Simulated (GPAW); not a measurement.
**free-standing triangular Re monolayer, spacing 2.74 A: a list in the functional**

Two starts of free-standing triangular Re monolayer, spacing 2.74 A are run at each set of the functional. What moves?

Calculated with GPAW 26.7.0; several functionals; plane waves with GPAW's PAW setups, scalar-relativistic.

### Step 1. Starting point

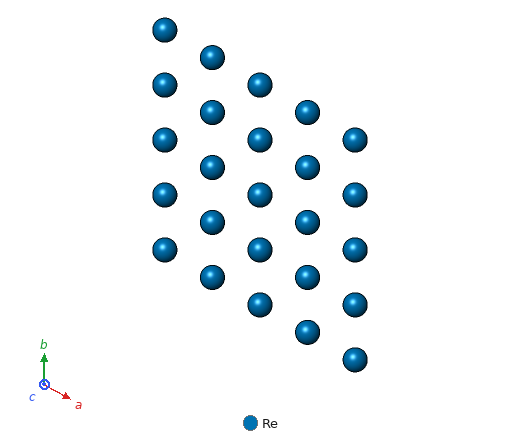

Start, viewed from above; rhenium blue. 4×4×1 cells are drawn. Some periodic images of atoms are drawn too.

The cell holds 1 atom: 1 Re. Cell: a = 2.740 Å, b = 2.740 Å, c = 14.000 Å, α = 90.0°, β = 90.0°, γ = 120.0°. model lattice. Vacuum lies along c.

Coordinates:

```
Re
1.0
     2.74000    0.00000    0.00000
    -1.37000    2.37291    0.00000
     0.00000    0.00000   14.00000
Re
1
Direct
  0.00000 0.00000 0.50000
```

### Step 2. Set 1 (LDA), start ferro +

Each set takes another functional on the same cell and mesh.

order1.py reads:

```python
import json
import numpy as np
from ase import Atoms
from ase.parallel import paropen, parprint
from gpaw import GPAW

atoms = Atoms(['Re'],
    cell=[[2.74, 0.0, 0.0],
         [-1.37, 2.37291, 0.0],
         [0.0, 0.0, 14.0]],
    scaled_positions=[[0.0, 0.0, 0.5]],
    pbc=True,
    magmoms=[1.0])
atoms.calc = GPAW(mode={'name': 'pw', 'ecut': 600},
    xc='LDA',
    kpts={'size': (12, 12, 1), 'gamma': True},
    occupations={'name': 'fermi-dirac', 'width': 0.1},
    convergence={'density': 1e-05, 'energy': 1e-05},
    maxiter=200,
    symmetry={'tolerance': 1e-4},
    txt='order1.txt')
e = atoms.get_potential_energy(force_consistent=True)
res = {'free_energy': e, 'energy_sigma0': atoms.get_potential_energy(), 'fermi_energy': atoms.calc.get_fermi_level()}
res['moments'] = atoms.get_magnetic_moments().tolist()
res['total'] = atoms.get_magnetic_moment()
parprint('site moments (muB):', np.round(res['moments'], 3))
parprint(f"total moment: {res['total']:.3f} muB")
parprint(f'free energy: {e:.6f} eV')
atoms.calc.write('order1.gpw')
with paropen('results.json', 'w') as f:
    json.dump(res, f)
```

Started as:

```console
OMP_NUM_THREADS=1 python3 order1.py > order1.log
```

Numbers of over 12 decimals in the logs are rounded to 6 here.

The program printed:

```text
site moments (muB): [0.]
total moment: 0.000 muB
free energy: -9.689618 eV

--- order1.txt ---
Input parameters:
  mode=PW(ecut=600),
  convergence={'density': 1e-05, 'energy': 1e-05},
  kpts=MonkhorstPack(size=(12, 12, 1), gamma=True),
  maxiter=200,
  occupations=Occupations(name='fermi-dirac', width=0.1),
  symmetry=Symmetry(tolerance=0.0001),
  xc=XC(name='LDA')

Diagonalizing LCAO Hamiltonian
Converting LCAO to pw mode

       Re

Atoms  # Å, Bohr magnetons
|   | symbol |        x |        y |        z |    initial magnetic moments |
|---|--------|----------|----------|----------|-----------------------------|
| 0 |     Re | 0.000000 | 0.000000 | 7.000000 | ( 0.0000,  0.0000,  1.0000) |

Unit cell  # Å
| periodic |         x |        y |         z |   lengths |     angles |
|----------|-----------|----------|-----------|-----------|------------|
|      yes |  2.740000 | 0.000000 |  0.000000 |  2.740000 |  90.000000 |
|      yes | -1.370000 | 2.372910 |  0.000000 |  2.740000 |  90.000000 |
|      yes |  0.000000 | 0.000000 | 14.000000 | 14.000000 | 119.999996 |

Number of symmetries: 24

BZ-sampling:
  Number of BZ points: 144
  Number of IBZ points: 19

  Monkhorst-Pack size: [12, 12, 1]
  Monkhorst-Pack shift: [0.041667, 0.041667, 0.0]

Plane wave coefficients: 3115
Cutoff: 600.0 eV

Spin-components: 2 (collinear spins)
Bands:           12
Projectors:      6
Spin-degeneracy: 1
Datatype:        complex128

Parallelization:
  kpt:    1
  domain: 1
  band:   1

Density:
  Valence electrons: 13.0
  Components: 2
  Grid points: [16 16 80]
  Charge: 0.0  # |e|

Potential:
  Grid points: [16 16 80]

[... setups left out ...]
Reference energy: -453426.430519  # eV

eigensolver:
  PPCG
  Converge bands: occupied
  niter=2

density mixing:
  MSR1-Mixer
  Pratt-step length: 0.05
  Maximum mixing coefficient: 0.75
  Old densities: 10
  SVD Regularization: 0.005
  Good broyden scale: 1.0
  Trust region scale: 1.0
  Backstep threshold: 4.0
  History deletion threshold: 6.0
  Fourier metric: weight=20.0, sigma=0.015

occupation numbers:
  Fermi-Dirac:
    width: 0.1000  # eV

poisson solver:
  ecut: 4800.0  # eV

xc functional:
  name: None

convergence criteria:
- Maximum integral of absolute [dens]ity change: 1e-05 electrons / valence electron
- Maximum [total energy] change in last 3 cyles: 1e-05 eV / valence electron
- Maximum integral of absolute [eigenst]ate change: 4e-08 eV^2 / valence electron
maximum number of iterations: 200

SCF iterations
|iter     |      energy | eigst |  dens |  magmom |
|---------|-------------|-------|-------|---------|
|iter:   1|       0s |   -9.995991 | +0.30 |       |  +1.0009|
|iter:   2|       1s |   -9.941405 | -1.09 | -0.88 |  +0.9686|
|iter:   3|       1s |   -9.659731 | -0.97 | -0.91 |  +0.5233|
|iter:   4|       2s |   -9.639071 | -1.94 | -1.44 |  +0.4984|
|iter:   5|       2s |   -9.642996 | -2.85 | -1.72 |  +0.4110|
|iter:   6|       3s |   -9.646329 | -3.25 | -1.91 |  +0.2730|
|iter:   7|       3s |   -9.648584 | -3.79 | -2.20 |  +0.1811|
|iter:   8|       4s |   -9.649722 | -4.03 | -2.40 |  +0.0963|
|iter:   9|       4s |   -9.650385 | -4.35 | -2.68 |  +0.0327|
|iter:  10|       5s |   -9.650630 | -4.56 | -2.88 |  -0.0060|
|iter:  11|       5s |   -9.650621 | -5.86 | -3.52 |  -0.0006|
|iter:  12|       6s |   -9.650611c| -6.49 | -3.93 |  -0.0000|
|iter:  13|       6s |   -9.650612c| -7.12 | -5.07c|  +0.0001|
|iter:  14|       7s |   -9.650612c| -7.58c| -5.41c|  +0.0000|

Converged in 14 steps
Energy contributions relative to reference atoms: (reference = -453426.430519)

Energy contributions:
  Kinetic:         -17.327844
  Coulomb:          13.302410
  Zero:              0.029784
  External:          0.000000
  Xc:               -5.615955
  Entropy:          -0.078014
  Spinorbit:         0.000000
  ----------------------------
  Free energy:      -9.689618
  Extrapolated:     -9.650612

dipole moment: (-4.731835, -8.195780, -0.000002)  # |e|*Ang

Total magnetic moment: (0.000000, 0.000000, 0.000013)

Local magnetic moments
|        x |        y |        z |
|----------|----------|----------|
| 0.000000 | 0.000000 | 0.000012 |  # Re   0

Fermi level: -2.595
Eigenvalues  # (at kpt = [-0.000, -0.000, 0.000])
| band index |      eig [eV] | occ [0-1] |      eig [eV] | occ [0-1] |
|------------|---------------|-----------|---------------|-----------|
|          0 |       -44.669 |     1.000 |       -44.669 |     1.000 |
|          1 |       -43.922 |     1.000 |       -43.922 |     1.000 |
|          2 |       -43.922 |     1.000 |       -43.922 |     1.000 |
|          3 |        -9.388 |     1.000 |        -9.388 |     1.000 |
|          4 |        -4.419 |     1.000 |        -4.419 |     1.000 |
|          5 |        -3.480 |     1.000 |        -3.480 |     1.000 |
|          6 |        -3.480 |     1.000 |        -3.480 |     1.000 |
|          7 |        -1.774 |     0.000 |        -1.774 |     0.000 |
|          8 |        -0.412 |     0.000 |        -0.412 |     0.000 |
|          9 |        -0.412 |     0.000 |        -0.412 |     0.000 |
|         10 |         2.884 |     0.000 |         2.884 |     0.000 |
|         11 |         3.775 |     0.000 |         3.775 |     0.000 |

No gap
No difference between direct/indirect transitions
```

Elapsed: 9.7 s, on 1 MPI rank of AMD EPYC 9R45, shared host; peak memory 0.2 GiB.

The spin moment in the augmentation sphere vanishes on all atoms.

Read from the output:

- final state: non-magnetic

After 14 cycles the seed has died away: no moment is left.

### Step 3. Set 1 (LDA), start antiferro q=(0,1/2,0) +-

The second start gives the energy difference between the two end states, the quantity that is followed from set to set. Its q is in fractions of the reciprocal vectors of the first run's cell.

order2.py is the script of step 2 with these lines changed:

```diff
@@ -6,12 +6,13 @@
 
-atoms = Atoms(['Re'],
+atoms = Atoms(['Re', 'Re'],
     cell=[[2.74, 0.0, 0.0],
-         [-1.37, 2.37291, 0.0],
+         [-2.74, 4.74582, 0.0],
          [0.0, 0.0, 14.0]],
-    scaled_positions=[[0.0, 0.0, 0.5]],
+    scaled_positions=[[0.0, 0.0, 0.5],
+         [0.0, 0.5, 0.5]],
     pbc=True,
-    magmoms=[1.0])
+    magmoms=[1.0, -1.0])
 atoms.calc = GPAW(mode={'name': 'pw', 'ecut': 600},
     xc='LDA',
-    kpts={'size': (12, 12, 1), 'gamma': True},
+    kpts={'size': (12, 6, 1), 'gamma': True},
     occupations={'name': 'fermi-dirac', 'width': 0.1},
@@ -20,3 +21,3 @@
     symmetry={'tolerance': 1e-4},
-    txt='order1.txt')
+    txt='order2.txt')
 e = atoms.get_potential_energy(force_consistent=True)
@@ -28,3 +29,3 @@
 parprint(f'free energy: {e:.6f} eV')
-atoms.calc.write('order1.gpw')
+atoms.calc.write('order2.gpw')
 with paropen('results.json', 'w') as f:
```

Started as:

```console
OMP_NUM_THREADS=1 python3 order2.py > order2.log
```

The program printed:

```text
site moments (muB): [ 0.44 -0.44]
total moment: -0.000 muB
free energy: -19.379973 eV

--- order2.txt ---
Input parameters:
  mode=PW(ecut=600),
  convergence={'density': 1e-05, 'energy': 1e-05},
  kpts=MonkhorstPack(size=(12, 6, 1), gamma=True),
  maxiter=200,
  occupations=Occupations(name='fermi-dirac', width=0.1),
  symmetry=Symmetry(tolerance=0.0001),
  xc=XC(name='LDA')

Diagonalizing LCAO Hamiltonian
Converting LCAO to pw mode

         Re
          Re

Atoms  # Å, Bohr magnetons
|   | symbol |         x |        y |        z |    initial magnetic moments |
|---|--------|-----------|----------|----------|-----------------------------|
| 0 |     Re |  0.000000 | 0.000000 | 7.000000 | ( 0.0000,  0.0000,  1.0000) |
| 1 |     Re | -1.370000 | 2.372910 | 7.000000 | ( 0.0000,  0.0000, -1.0000) |

Number of symmetries: 4

BZ-sampling:
  Number of BZ points: 72
  Number of IBZ points: 38

  Monkhorst-Pack size: [12, 6, 1]
  Monkhorst-Pack shift: [0.041667, 0.083333, 0.0]

Plane wave coefficients: 6111
Cutoff: 600.0 eV

Spin-components: 2 (collinear spins)
Bands:           20
Projectors:      12
Spin-degeneracy: 1
Datatype:        complex128

Parallelization:
  kpt:    1
  domain: 1
  band:   1

Density:
  Valence electrons: 26.0
  Components: 2
  Grid points: [16 32 80]
  Charge: 0.0  # |e|

Potential:
  Grid points: [16 32 80]

[... setups left out ...]
Reference energy: -906852.861038  # eV

convergence criteria:
- Maximum integral of absolute [dens]ity change: 1e-05 electrons / valence electron
- Maximum [total energy] change in last 3 cyles: 1e-05 eV / valence electron
[...]
|iter:  17|      56s |  -19.304140 | -5.88 | -4.11 |  -0.0000|
|iter:  18|      59s |  -19.304224c| -6.34 | -4.48 |  -0.0000|
|iter:  19|      63s |  -19.304237c| -7.37 | -5.32c|  -0.0000|
|iter:  20|      64s |  -19.304227c| -7.61c| -5.54c|  -0.0000|

Converged in 20 steps
Energy contributions relative to reference atoms: (reference = -906852.861038)

Energy contributions:
  Kinetic:         -33.406482
  Coulomb:          25.591834
  Zero:              0.056380
  External:          0.000000
  Xc:              -11.470212
  Entropy:          -0.151493
  Spinorbit:         0.000000
  ----------------------------
  Free energy:     -19.379973
  Extrapolated:    -19.304227

dipole moment: (-9.462755, -16.389976, -0.000003)  # |e|*Ang

Total magnetic moment: (0.000000, 0.000000, -0.000002)

Local magnetic moments
|        x |        y |         z |
|----------|----------|-----------|
| 0.000000 | 0.000000 |  0.439856 |  # Re   0
| 0.000000 | 0.000000 | -0.439858 |  # Re   1

Fermi level: -2.578
Eigenvalues  # (at kpt = [-0.000, 0.000, 0.000])
| band index |      eig [eV] | occ [0-1] |      eig [eV] | occ [0-1] |
|------------|---------------|-----------|---------------|-----------|
|          0 |       -44.826 |     1.000 |       -44.826 |     1.000 |
|        ... |               |           |               |           |
|          4 |       -43.882 |     1.000 |       -43.882 |     1.000 |
|          5 |       -43.856 |     1.000 |       -43.856 |     1.000 |
|          6 |        -9.371 |     1.000 |        -9.371 |     1.000 |
|          7 |        -7.334 |     1.000 |        -7.334 |     1.000 |
[...]
|         16 |        -0.356 |     0.000 |        -0.356 |     0.000 |
|         17 |         0.190 |     0.000 |         0.190 |     0.000 |
|         18 |         1.908 |     0.000 |         1.908 |     0.000 |
|         19 |         2.888 |     0.000 |         2.886 |     0.000 |

No gap
No difference between direct/indirect transitions
```

Wall time 72 s (1 MPI rank); peak memory 0.41 GiB.

Spin moment in the augmentation sphere by atom:

| atom | spin moment in the augmentation sphere (μB) |
| --- | --- |
| Re1 | 0.440 |
| Re2 | -0.440 |

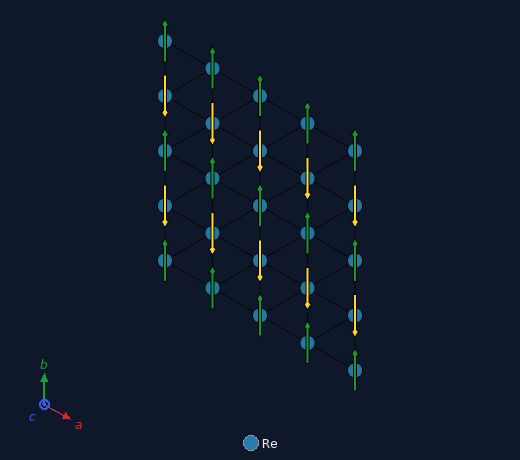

Spin moment in the augmentation sphere as arrows, the longest 0.440 μB. Up and down stand for the sign. Arrows give size and sign along the axis of quantisation, drawn up and down the page. The two directions have two colours. 4×2×1 cells are drawn. Some periodic images of atoms are drawn too.

Numbers from this step:

| Item | Value |
| --- | --- |
| magnetization | 0 μB |
| final state | antiferromagnetic |

This start lies -0.4 meV a seeded atom from the first; its largest moment is 0.440 μB.

### Step 4. Set 2 (PBE), start ferro +

order1.py is the script of step 2 with these lines changed:

```diff
@@ -14,3 +14,3 @@
 atoms.calc = GPAW(mode={'name': 'pw', 'ecut': 600},
-    xc='LDA',
+    xc='PBE',
     kpts={'size': (12, 12, 1), 'gamma': True},
```

Started as:

```console
OMP_NUM_THREADS=1 python3 order1.py > order1.log
```

The program printed:

```text
site moments (muB): [0.627]
total moment: 0.822 muB
free energy: -8.813216 eV

--- order1.txt ---
Input parameters:
  mode=PW(ecut=600),
  convergence={'density': 1e-05, 'energy': 1e-05},
  kpts=MonkhorstPack(size=(12, 12, 1), gamma=True),
  maxiter=200,
  occupations=Occupations(name='fermi-dirac', width=0.1),
  symmetry=Symmetry(tolerance=0.0001),
  xc=XC(name='PBE')

Diagonalizing LCAO Hamiltonian
[...]
|          3 |        -9.147 |     1.000 |        -8.971 |     1.000 |
|          4 |        -4.540 |     1.000 |        -3.397 |     1.000 |
[...]
|          8 |        -0.200 |     0.000 |         0.230 |     0.000 |
|          9 |        -0.200 |     0.000 |         0.230 |     0.000 |
|         10 |         2.868 |     0.000 |         2.970 |     0.000 |
|         11 |         3.739 |     0.000 |         3.806 |     0.000 |

No gap
No difference between direct/indirect transitions


[key lines of the parts left out:]
Free energy:      -8.813216
Converged in 20 steps
dipole moment: (-4.718328, -8.172386, -0.000002)  # |e|*Ang
Fermi level: -2.295
```

Elapsed: 13 s, on 1 MPI rank; peak memory 0.21 GiB.

This step gave:

* magnetization: 0.8218 μB
* final state: ferromagnetic
* largest moment: 0.6266 μB

The largest moment moves by +0.63 μB from set 1, at 1.4 times its CPU time.

### Step 5. Set 2 (PBE), start antiferro q=(0,1/2,0) +-

order2.py is the script of step 3 with these lines changed:

```diff
@@ -15,3 +15,3 @@
 atoms.calc = GPAW(mode={'name': 'pw', 'ecut': 600},
-    xc='LDA',
+    xc='PBE',
     kpts={'size': (12, 6, 1), 'gamma': True},
```

Started as:

```console
OMP_NUM_THREADS=1 python3 order2.py > order2.log
```

The program printed:

```text
site moments (muB): [ 1.043 -1.043]
total moment: -0.000 muB
free energy: -17.763114 eV

--- order2.txt ---
Input parameters:
  mode=PW(ecut=600),
  convergence={'density': 1e-05, 'energy': 1e-05},
  kpts=MonkhorstPack(size=(12, 6, 1), gamma=True),
  maxiter=200,
  occupations=Occupations(name='fermi-dirac', width=0.1),
  symmetry=Symmetry(tolerance=0.0001),
  xc=XC(name='PBE')

Diagonalizing LCAO Hamiltonian
[...]
|          6 |        -8.846 |     1.000 |        -8.846 |     1.000 |
|          7 |        -6.790 |     1.000 |        -6.790 |     1.000 |
[...]
|         16 |         0.293 |     0.000 |         0.293 |     0.000 |
|         17 |         0.616 |     0.000 |         0.616 |     0.000 |
|         18 |         2.491 |     0.000 |         2.491 |     0.000 |
|         19 |         2.892 |     0.000 |         2.892 |     0.000 |

No gap
No difference between direct/indirect transitions


[key lines of the parts left out:]
Free energy:     -17.763114
Converged in 17 steps
dipole moment: (-9.437374, -16.346018, -0.000003)  # |e|*Ang
Fermi level: -1.998
```

It took 60 s on 1 MPI rank; peak memory 0.43 GiB.

This step gave:

- magnetization: 0 μB
- final state: antiferromagnetic
- largest moment: 1.043 μB

This start lies -68.3 meV a seeded atom from the first, a change of -68.0 meV since set 1; its largest moment is 1.04 μB.

### Step 6. Set 3 (revPBE), start ferro +

order1.py is the script of step 4 with these lines changed:

```diff
@@ -14,3 +14,3 @@
 atoms.calc = GPAW(mode={'name': 'pw', 'ecut': 600},
-    xc='PBE',
+    xc='revPBE',
     kpts={'size': (12, 12, 1), 'gamma': True},
```

Started as:

```console
OMP_NUM_THREADS=1 python3 order1.py > order1.log
```

The program printed:

```text
site moments (muB): [0.713]
total moment: 0.938 muB
free energy: -8.484048 eV

--- order1.txt ---
Input parameters:
  mode=PW(ecut=600),
  convergence={'density': 1e-05, 'energy': 1e-05},
  kpts=MonkhorstPack(size=(12, 12, 1), gamma=True),
  maxiter=200,
  occupations=Occupations(name='fermi-dirac', width=0.1),
  symmetry=Symmetry(tolerance=0.0001),
  xc=XC(name='revPBE')

Diagonalizing LCAO Hamiltonian
[...]
|          3 |        -9.037 |     1.000 |        -8.828 |     1.000 |
|          4 |        -4.496 |     1.000 |        -3.116 |     1.000 |
[...]
|          8 |        -0.099 |     0.000 |         0.401 |     0.000 |
|          9 |        -0.099 |     0.000 |         0.401 |     0.000 |
|         10 |         2.818 |     0.000 |         2.924 |     0.000 |
|         11 |         3.661 |     0.000 |         3.742 |     0.000 |

No gap
No difference between direct/indirect transitions


[key lines of the parts left out:]
Free energy:      -8.484048
Converged in 19 steps
dipole moment: (-4.711878, -8.161214, -0.000002)  # |e|*Ang
Fermi level: -2.174
```

Elapsed: 13 s, on 1 MPI rank; peak memory 0.21 GiB.

This step gave:

```yaml
magnetization: 0.9379 μB
final_state: ferromagnetic
largest_moment: 0.7127 μB
```

The largest moment moves by +0.09 μB from set 2, at 0.97 times its CPU time.

### Step 7. Set 3 (revPBE), start antiferro q=(0,1/2,0) +-

order2.py is the script of step 5 with these lines changed:

```diff
@@ -15,3 +15,3 @@
 atoms.calc = GPAW(mode={'name': 'pw', 'ecut': 600},
-    xc='PBE',
+    xc='revPBE',
     kpts={'size': (12, 6, 1), 'gamma': True},
```

Started as:

```console
OMP_NUM_THREADS=1 python3 order2.py > order2.log
```

The program printed:

```text
site moments (muB): [ 1.13 -1.13]
total moment: 0.000 muB
free energy: -17.138273 eV

--- order2.txt ---
Input parameters:
  mode=PW(ecut=600),
  convergence={'density': 1e-05, 'energy': 1e-05},
  kpts=MonkhorstPack(size=(12, 6, 1), gamma=True),
  maxiter=200,
  occupations=Occupations(name='fermi-dirac', width=0.1),
  symmetry=Symmetry(tolerance=0.0001),
  xc=XC(name='revPBE')

Diagonalizing LCAO Hamiltonian
[...]
|          6 |        -8.691 |     1.000 |        -8.691 |     1.000 |
|          7 |        -6.632 |     1.000 |        -6.632 |     1.000 |
[...]
|         16 |         0.468 |     0.000 |         0.468 |     0.000 |
|         17 |         0.749 |     0.000 |         0.749 |     0.000 |
|         18 |         2.650 |     0.000 |         2.650 |     0.000 |
|         19 |         2.837 |     0.000 |         2.837 |     0.000 |

No gap
No difference between direct/indirect transitions


[key lines of the parts left out:]
Free energy:     -17.138273
Converged in 18 steps
dipole moment: (-9.424248, -16.323280, -0.000003)  # |e|*Ang
Fermi level: -1.827
```

Run time: 63 s. Hardware: 1 MPI rank; peak memory 0.42 GiB.

Numbers from this step:

- magnetization: 0 μB
- final state: antiferromagnetic
- largest moment: 1.130 μB

This start lies -85.1 meV a seeded atom from the first, a change of -16.7 meV since set 2; its largest moment is 1.13 μB.

### Step 8. Set 4 (RPBE), start ferro +

order1.py is the script of step 6 with these lines changed:

```diff
@@ -14,3 +14,3 @@
 atoms.calc = GPAW(mode={'name': 'pw', 'ecut': 600},
-    xc='revPBE',
+    xc='RPBE',
     kpts={'size': (12, 12, 1), 'gamma': True},
```

Started as:

```console
OMP_NUM_THREADS=1 python3 order1.py > order1.log
```

The program printed:

```text
site moments (muB): [0.737]
total moment: 0.971 muB
free energy: -8.418451 eV

--- order1.txt ---
Input parameters:
  mode=PW(ecut=600),
  convergence={'density': 1e-05, 'energy': 1e-05},
  kpts=MonkhorstPack(size=(12, 12, 1), gamma=True),
  maxiter=200,
  occupations=Occupations(name='fermi-dirac', width=0.1),
  symmetry=Symmetry(tolerance=0.0001),
  xc=XC(name='RPBE')

Diagonalizing LCAO Hamiltonian
[...]
|          3 |        -9.011 |     1.000 |        -8.792 |     1.000 |
|          4 |        -4.494 |     1.000 |        -3.041 |     1.000 |
[...]
|          8 |        -0.079 |     0.000 |         0.443 |     0.000 |
|          9 |        -0.079 |     0.000 |         0.443 |     0.000 |
|         10 |         2.783 |     0.000 |         2.905 |     0.000 |
|         11 |         3.622 |     0.000 |         3.711 |     0.000 |

No gap
No difference between direct/indirect transitions


[key lines of the parts left out:]
Free energy:      -8.418451
Converged in 18 steps
dipole moment: (-4.709557, -8.157193, -0.000002)  # |e|*Ang
Fermi level: -2.146
```

Elapsed: 12 s, on 1 MPI rank; peak memory 0.21 GiB.

Numbers from this step:

| Item | Value |
| --- | --- |
| magnetization | 0.9710 μB |
| final state | ferromagnetic |
| largest moment | 0.7369 μB |

The largest moment moves by +0.02 μB from set 3, at 0.97 times its CPU time.

(Part 1 of 2 ends here.)

[Logs and program files are shortened in this print: banners, set-up blocks, solver, clock and traceback lines can be left out without a mark of their own.]

[Logs are printed without paths, hosts, clocks, repeated set-up lines and the standing remarks that a program may print on its own settings, such as how far it seeks lower states.]

[Hosts, paths, dates, database ids (printed as entryN), source tags and the programs' standing remarks are cut or masked in the printed files.]

[Where a cell is said to come from a database of computed structures, the database is the Materials Project.]
